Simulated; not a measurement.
**Run report: CmSe, single-point calculation**

System: CmSe (2 atoms in the cell).
Method: DFT PBE+U, scalar-relativistic, plane waves, PAW, Ueff = 4 eV on Cm f, spin-polarised.

The structure was built on a prototype by a generator; it need not be a known phase. Figures and captions count atoms from 1; the log counts them from 0 in places.

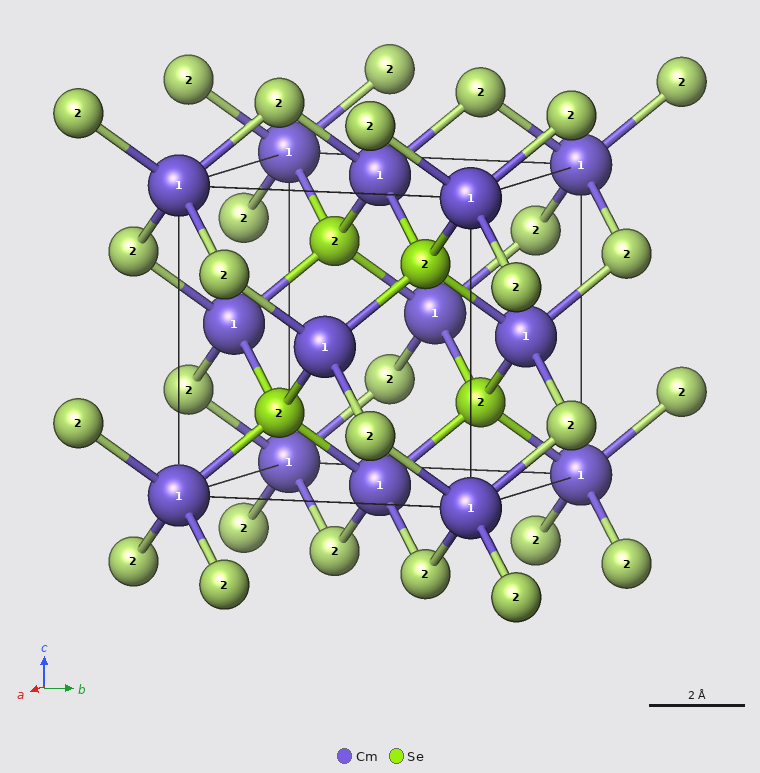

The structure (ball-and-stick view of the cell 4 times as large as that of the calculation, set on its symmetry axes, seen slightly off an axis; neighbours outside the cell are drawn fainter; atoms are numbered from 1 in the order of the input). Near neighbours in the crystal (not all of them lie inside the picture): Cm has 4 Se at 2.86 Å; Se has 4 Cm at 2.86 Å.

Summary

```csv
quantity,value
outcome,converged
space group (tolerance 0.01 Å),F-43m (216)
electrons treated,34
free energy,−21665.3813 eV
Fermi energy,10.001 eV
gap on the k-point mesh,none (metallic)
net moment of the cell,7.79 μB
integrated absolute moment,7.92 μB
pressure,0.00 GPa
largest force (length of the vector),under 0.001 eV/Å
hardware,"4 threads of Arm Neoverse V1, 24 GiB of memory available, shared host"
wall time,15 s (CPU time 55 s)
peak memory,0.64 GiB
```

The electronic state found may not be the lowest one. DFT+U on an f shell has many self-consistent states, and spin–orbit coupling is left out here.

Input file
```yaml
crystal:
  lattice:
    - [0.0, 3.3008633718, 3.3008633718]
    - [3.3008633718, 0.0, 3.3008633718]
    - [3.3008633718, 3.3008633718, 0.0]
  atoms:
    - { symbol: Cm, position: [0.0, 0.0, 0.0], spin: 7.67 }
    - { symbol: Se, position: [0.25, 0.25, 0.25] }
basis:
  ecutwfc: 420
kpoints:
  mp_grid: { grid: [12, 12, 12] }
hamiltonian:
  xc: pbe
  hubbard: { sites: [{ species: Cm, l: f, u_eff: 4.0 }] }
scf:
  occupations: { method: gaussian, width: 0.1 }
  lower_state_search: "off"
output:
  forces: true
  stress: true
  eigenvalues: true
  hubbard: { sites: [{ species: Cm, l: f }] }
  populations: true
magnetization:
  spin_polarized: true
```

Launched with:
```bash
dft run input.yaml --threads 4 --pin off --max-ram 10240MiB --backend cpu --events-out ev --progress --plain --runs-dir out
```

Output
```
Cm: projections on atomic orbitals take those of the free atom [Xe 4f14 5d10] 5f7 6s2 6p6 6d1 7s2, of charge +0.00 (hamiltonian.pseudopotentials.projection_atoms); the dataset's partial waves leave at most 1.5e-4 of an orbital's norm unspanned inside its sphere
Se: projections on atomic orbitals take those of the free atom [Ar] 3d10 4s2 4p4, of charge +0.00 (hamiltonian.pseudopotentials.projection_atoms); the dataset's partial waves leave at most 2.3e-6 of an orbital's norm unspanned inside its sphere
Engine: dft, aarch64-unknown-linux-gnu
Pseudopotentials: kind: paw
Pseudopotential: Cm, paw, valence charge 18, recommended cutoff 420 eV (normal), Cm.paw
Pseudopotential: Se, paw, valence charge 16, recommended cutoff 420 eV (normal), Se.paw
Functional definition: PBE
  parameter kappa = 0.804
  parameter beta = 0.06672455060314922
  exchange = pbe_x(kappa = kappa, mu = beta*pi^2/3)
  correlation = pbe_c(beta = beta)
Crystal: 2 atoms, lattice volume = 71.930 Å³
Basis set: ecut = 420 eV, 1411 PW (Γ), exchange–correlation on 64×64×64 points (8 copies of the dense FFT grid, shifted against one another)
Bands: 26, of which v1, the nominal top of the filled ones, is band 17 counted from 1 (16 counted from 0)
Symmetry: 24 space group operations
Space group: F-43m (ITA 216), of the structure as read, at distance tolerance 4.2e-5 Å
Magnetic group: BNS 216.74 (UNI 1576), of the structure as read, at distance tolerance 4.2e-5 Å
k-points: 72 of 1728 (time reversal used)
Non-local potential: Cm, projectors of the file, l = 0: 3, l = 1: 2, l = 2: 2, l = 3: 3
Non-local potential: Se, projectors of the file, l = 0: 2, l = 1: 2, l = 2: 3, l = 3: 1
PAW form: soft (Blöchl's): semilocal exchange-correlation on the pseudo side does not see the compensation charge
PAW one-centre angular grid: Cm, 590 points (default); XC on 64 Gauss nodes
PAW one-centre angular grid: Se, 590 points (default); XC on 64 Gauss nodes
Initial density: superposition of atomic densities (chi_scale 0.1, normalization cell, long waves kept (reshape's long-wave potential 0.00 eV rms))
Starting moments: Σ|m| = 7.67 μB on 1 of 2 sites
Initial wavefunctions: pseudopotential atomic-orbital guess
Functional: x = pbe(κ = 0.804, μ = 0.2195149727645171), c = pbe(β = 0.06672455060314922)
SCF iter   1: F=—  HF=-21666.440331 eV  |F-HF|=—  |Δ(HF+E_count)|=         —  Δρ=1.13e-1 (↑1.13e-1 ↓5.60e-2)  dr2=1.67e1  dr2_m=2.79e0  M=6.000 μB ∫|m|=6.241 μB  β_m=0.30  ethr=3.10e-3  ⟨swp⟩=5.5  Hψ=14194  notcnv=0
preconditioner: auto → Kerker (q_TF=auto, 2.408 Å⁻¹)  [metal: Δε(μ)=0.006 eV  Ē_g=8.094 eV  σ=0.100 eV  W_gap=0.03  n_scr=14 (ndim 8)  ℏωp=17.5 eV  f_vac=0.029  D(μ)=17.91/eV (n_scr^D=338)]
spin=Collinear: Kerker preconditioning applied to the charge; magnetization (m = ρ↑ − ρ↓) channel mixes plain (no charge-response kernel on spin).
SCF iter   2: F=—  HF=-21665.066409 eV  |F-HF|=—  |Δ(HF+E_count)|=    1.37e0  Δρ=7.64e-2 (↑7.14e-2 ↓7.64e-2)  dr2=1.44e0  dr2_m=3.38e0  M=7.361 μB ∫|m|=7.554 μB  β_m=1.00  ethr=3.10e-3  ⟨swp⟩=2.6  Hψ=8165  notcnv=0  defer=219
SCF iter   3: F=—  HF=-21663.656197 eV  |F-HF|=—  |Δ(HF+E_count)|=    1.41e0  Δρ=1.45e-2 (↑1.45e-2 ↓1.38e-2)  dr2=7.11e-1  dr2_m=1.81e-2  M=7.303 μB ∫|m|=7.488 μB  β_m=1.00  ethr=3.10e-3  ⟨swp⟩=2.3  Hψ=7949  notcnv=0  defer=176
SCF iter   4: F=—  HF=-21664.292487 eV  |F-HF|=—  |Δ(HF+E_count)|=   6.36e-1  Δρ=1.75e-2 (↑5.14e-3 ↓1.75e-2)  dr2=2.16e-1  dr2_m=5.52e-2  M=7.601 μB ∫|m|=7.734 μB  β_m=1.00  ethr=2.09e-3  ⟨swp⟩=2.8  Hψ=6457  notcnv=0  defer=177
SCF iter   5: F=—  HF=-21664.700161 eV  |F-HF|=—  |Δ(HF+E_count)|=   4.08e-1  Δρ=6.14e-3 (↑3.85e-3 ↓6.14e-3)  dr2=6.68e-2  dr2_m=1.72e-3  M=7.663 μB ∫|m|=7.797 μB  β_m=1.00  ethr=6.34e-4  ⟨swp⟩=2.1  Hψ=7333  notcnv=0  defer=184
SCF iter   6: F=—  HF=-21665.031115 eV  |F-HF|=—  |Δ(HF+E_count)|=   3.31e-1  Δρ=1.62e-3 (↑1.62e-3 ↓1.15e-3)  dr2=3.90e-3  dr2_m=4.29e-4  M=7.692 μB ∫|m|=7.829 μB  β_m=0.30  ethr=1.97e-4  ⟨swp⟩=2.0  Hψ=6407  notcnv=0  defer=185
Mixer restart at iter 6: flushing history
spin-set hold released at iteration 6 (site moments contracting): the magnetisation degrees of freedom join the quasi-Newton model from the next iteration; the mixer history was flushed
SCF iter   7: F=—  HF=-21665.205827 eV  |F-HF|=—  |Δ(HF+E_count)|=   1.75e-1  Δρ=1.29e-3 (↑1.11e-3 ↓1.29e-3)  dr2=3.73e-3  dr2_m=3.70e-4  M=7.710 μB ∫|m|=7.845 μB  β_m=0.65  ethr=1.15e-5  ⟨swp⟩=2.1  Hψ=7161  notcnv=0  defer=175
SCF iter   8: F=—  HF=-21665.380572 eV  |F-HF|=—  |Δ(HF+E_count)|=   1.75e-1  Δρ=6.22e-4 (↑6.22e-4 ↓5.18e-4)  dr2=7.79e-4  dr2_m=7.56e-5  M=7.761 μB ∫|m|=7.893 μB  β_m=0.63  ethr=1.10e-5  ⟨swp⟩=2.5  Hψ=6865  notcnv=0  defer=175
SCF iter   9: F=—  HF=-21665.380777 eV  |F-HF|=—  |Δ(HF+E_count)|=   2.05e-4  Δρ=3.18e-4 (↑3.18e-4 ↓3.16e-4)  dr2=3.74e-4  dr2_m=2.59e-5  M=7.770 μB ∫|m|=7.902 μB  β_m=0.81  ethr=2.29e-6  ⟨swp⟩=2.0  Hψ=5897  notcnv=0  defer=174
SCF iter  10: F=—  HF=-21665.381111 eV  |F-HF|=—  |Δ(HF+E_count)|=   3.34e-4  Δρ=1.71e-4 (↑1.71e-4 ↓1.44e-4)  dr2=1.17e-4  dr2_m=5.62e-6  M=7.781 μB ∫|m|=7.914 μB  β_m=0.91  ethr=1.10e-6  ⟨swp⟩=2.1  Hψ=4128  notcnv=0  defer=174
SCF iter  11: F=—  HF=-21665.381257 eV  |F-HF|=—  |Δ(HF+E_count)|=   1.46e-4  Δρ=4.90e-5 (↑4.85e-5 ↓4.90e-5)  dr2=1.60e-5  dr2_m=2.43e-7  M=7.790 μB ∫|m|=7.925 μB  β_m=0.92  ethr=3.44e-7  ⟨swp⟩=2.0  Hψ=5905  notcnv=0  defer=174
SCF iter  12: F=—  HF=-21665.381269 eV  |F-HF|=—  |Δ(HF+E_count)|=   1.25e-5  Δρ=3.21e-5 (↑3.21e-5 ↓3.04e-5)  dr2=3.14e-6  dr2_m=1.29e-7  M=7.792 μB ∫|m|=7.926 μB  β_m=0.90  ethr=4.71e-8  ⟨swp⟩=2.0  Hψ=6009  notcnv=0  defer=174
SCF iter  13: F=—  HF=-21665.381271 eV  |F-HF|=—  |Δ(HF+E_count)|=   1.64e-6  Δρ=1.45e-5 (↑1.33e-5 ↓1.45e-5)  dr2=2.24e-7  dr2_m=9.71e-8  M=7.791 μB ∫|m|=7.926 μB  β_m=0.95  ethr=9.23e-9  ⟨swp⟩=2.0  Hψ=5924  notcnv=0  defer=174
iter 14 met the thresholds in force, and the SCF goes on: an eigenvalue changes by 0.54 meV, over its tolerance of 0.50 meV (output.eigenvalues, Limitations)
SCF iter  14: F=-21665.381272 eV  HF=-21665.381272 eV  |F-HF|=1.49e-7  |Δ(HF+E_count)|=   8.98e-7  Δρ=8.18e-6 (↑7.72e-6 ↓8.18e-6)  dr2=4.27e-8  dr2_m=3.23e-8  M=7.790 μB ∫|m|=7.925 μB  β_m=0.97  ethr=2.94e-10  ⟨swp⟩=8.2  Hψ=15931  notcnv=0
SCF iter  15: F=-21665.381272 eV  HF=-21665.381272 eV  |F-HF|=3.25e-8  |Δ(HF+E_count)|=   3.71e-7  Δρ=3.67e-6 (↑2.95e-6 ↓3.67e-6)  dr2=2.10e-8  dr2_m=5.12e-9  M=7.789 μB ∫|m|=7.924 μB  ethr=1.26e-10  ⟨swp⟩=2.7  Hψ=12681  notcnv=0
SCF 1 converged in 15 iterations: F = -21665.381272 eV  dr2 = 2.10e-8
  greatest PAW one-centre occupation: 1.000 electrons in one spin orbital (limit 2), on the Se atom at site 1 (counted from 0), in its partial waves of l = 2
```

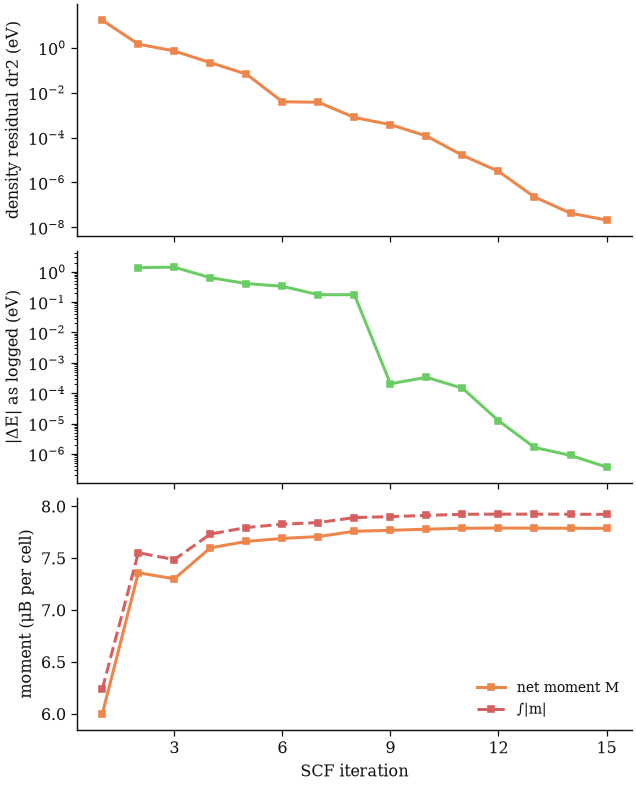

Convergence of the self-consistent field: density residual dr2, size of the energy change and magnetic moment against the SCF iteration. The residual falls at every step. The net moment goes from 6.0 to 7.8 μB per cell.

```
SCF converged after 15 iterations
an eigenvalue changed by more than its tolerance at an iteration that met the thresholds in force, so the SCF went on 1 time: the last check found none over its tolerance
Magnetization: 7.7892 μB (20.8946 up, 13.1054 down)
Absolute magnetization: 7.9173 μB (∫|ρ↑−ρ↓|, with the PAW one-centre terms)
Spin contamination: 0.0178 ħ² per cell (⟨S²⟩ above its minimum at these occupations)
Per-site moments (μB) at R_I (Å): [(6.973901616230949, 1.1791855079401479), (-0.050562080073134605, 1.1791855079401479)]
Free energy (F): -21665.381272 eV
Harris-Foulkes:  -21665.381272 eV  (|F-HF|=3.25e-8)
Internal energy: -21665.372407 eV  (E = F + TS)
E sigma→0 (E₀):  -21665.376840 eV
Entropy (-TS):   -0.008865 eV (-4.432 meV/atom)
Fermi energy:    10.001212 eV
--- Per-component energies (eV) ---
  E_band       = -490.470573
  E_kinetic    = 474.482346
  E_local      = -5059.981320  (includes V_loc(G=0)·N_el)
  E_nonlocal   = 184.491823
  E_hartree    = 2235.758003
  E_xc         = -280.147662
  E_vxc        = -290.211395  (∫ρ·V_xc dr)
  E_hubbard    = 0.137181  (on-site DFT+U / exact-exchange correction)
  E_vhub       = -13.824045  (the Hubbard potential's part of the band-sum identity)
  E_paw        = -15816.211885  (= ΣΔE_a)
  E_vpaw       = -256.950922  (= ΣTr[D̂ρ^β])
  E_aug_tail   = -0.000597  (compensation charges beyond the density's cutoff)
  E_ewald      = -3403.900297
  E_smearing   = -0.008865  (= −TS)
  E_closure    = 0.000000  (closes the sum)
  Σ components = -21665.381272   (vs F -21665.381272, Δ=0.00e0)
--- Forces (eV/Å), atoms counted from 1 ---
  atom   1  Cm     0.00000000     0.00000000    -0.00000000
  atom   2  Se    -0.00000000     0.00000000     0.00000000
  max |Σ_I F_I| component: 6.48e-17 eV/Å
--- Stress (GPa, compression-positive) ---
        0.002952      -0.000000      -0.000000
        0.000000       0.002952       0.000000
       -0.000000      -0.000000       0.002952
  P = ⅓ Tr σ = 0.0030 GPa (0.030 kbar)
--- Band table (eV; the first three rows and the last of 144) ---
  k-point 0 ↑: bands = ["-43.7702", "-38.8580", "-38.8580", "-38.8580", "-38.8530", "-38.8530", "-13.6396", "-13.6396", "-13.6396", "-4.5962", "2.9575", "2.9575", "2.9575", "3.1214", "3.1214", "3.1214", "3.1396", "5.3844", "5.3844", "5.3844", "8.3336", "10.5162", "10.5162", "13.7615", "13.7615", "13.7615"]
  k-point 1 ↑: bands = ["-43.7701", "-38.8580", "-38.8580", "-38.8580", "-38.8530", "-38.8530", "-13.6484", "-13.6406", "-13.6406", "-4.5656", "2.9572", "2.9608", "2.9608", "3.1158", "3.1158", "3.1215", "3.1427", "5.2623", "5.4108", "5.4108", "8.5979", "10.4646", "10.4646", "13.5965", "13.8532", "13.8532"]
  k-point 2 ↑: bands = ["-43.7699", "-38.8580", "-38.8580", "-38.8579", "-38.8530", "-38.8530", "-13.6724", "-13.6435", "-13.6435", "-4.4822", "2.9573", "2.9686", "2.9686", "3.1024", "3.1024", "3.1221", "3.1485", "5.0182", "5.4791", "5.4791", "9.2435", "10.3732", "10.3732", "13.1213", "13.9485", "13.9485"]
  k-point 71 ↓: bands = ["-39.8553", "-38.8696", "-38.8696", "-38.8674", "-38.8637", "-38.8636", "-10.9458", "-10.8078", "-10.7844", "-3.8652", "5.0014", "5.4999", "6.2313", "10.0113", "10.7133", "10.9669", "10.9807", "11.0718", "11.1543", "11.2190", "11.2535", "11.5842", "12.6423", "13.5607", "14.7248", "15.3359"]
Occupation matrices written to [file]
--- Löwdin populations: 2 sites ---
  site symbol       q [e]    m [muB]
     0     Cm     17.6836     7.8293
     1     Se     16.2239    -0.0967
  spilling = 0.002720 (of n_electrons = 34.000000)
--- Occupation matrices: 1 shell (run DFT+U table (all-electron-ortho-atomic); ε = 3.48e-4) ---
  Cm0 f_5F: site group Td (-43m)
  Cm0 f_5F up     Tr n = 6.9899  λ = 0.995 0.999 0.999 0.999 0.999 0.999 0.999  [xyz 1.00 (A1 1.00) A1(1.00) | 6× z3 0.17 (T1 0.50) T1(0.50)]
  Cm0 f_5F dn     Tr n = 0.0593  λ = 0.006 0.006 0.006 0.006 0.006 0.006 0.023  [6× z3 0.17 (T1 0.50) T1(0.50) | xyz 1.00 (A1 1.00) A1(1.00)]
  Tr n, λ and their labels are of the run-group-symmetrised matrices; stabiliser: 24 of 48 elements of G0×{1,Θ} (closed), max defect 3.9e-15 at τ = 7.4e-5
```

File populations.tsv
```
# site	symbol	l	j	q_up	q_dn
# orbitals = lowdin
# n_electrons = 34.000000
# spilling = 0.002720
# projection_atom_Cm: [Xe 4f14 5d10] 5f7 6s2 6p6 6d1 7s2
# projection_atom_Se: [Ar] 3d10 4s2 4p4
0	Cm	0_6S	-	0.991563	0.992890
0	Cm	0_7S	-	0.335609	0.236794
0	Cm	1_6P	-	2.991591	2.987289
0	Cm	2_6D	-	1.446986	0.648712
0	Cm	3_5F	-	6.990711	0.061494
1	Se	0_4S	-	0.847436	0.841476
1	Se	1_4P	-	2.216198	2.318926
1	Se	2_3D	-	4.999945	4.999905
```

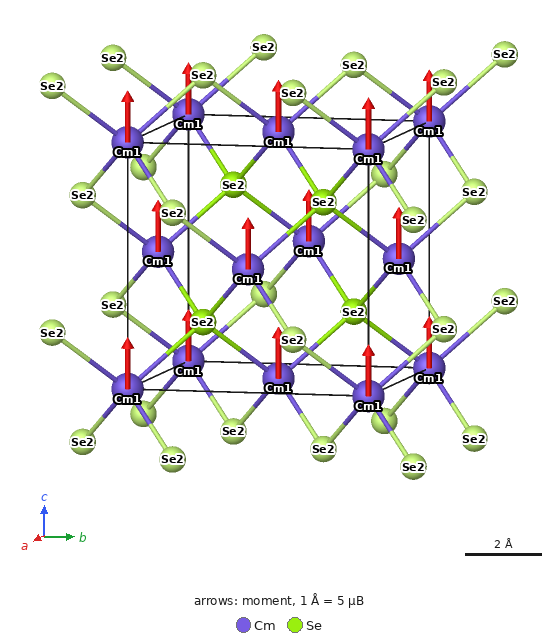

Magnetic moments of the sites as red arrows (ball-and-stick view of the cell 4 times as large as that of the calculation, set on its symmetry axes, seen slightly off an axis; neighbours outside the cell are drawn fainter; atoms are numbered from 1 in the order of the input); small moments hardly show. The run is collinear, so the axis drawn is arbitrary. Site moments: Cm1 (6.97 μB); Se2 (−0.05 μB). They are counted near the atoms and needn't add up to the moment of the cell.
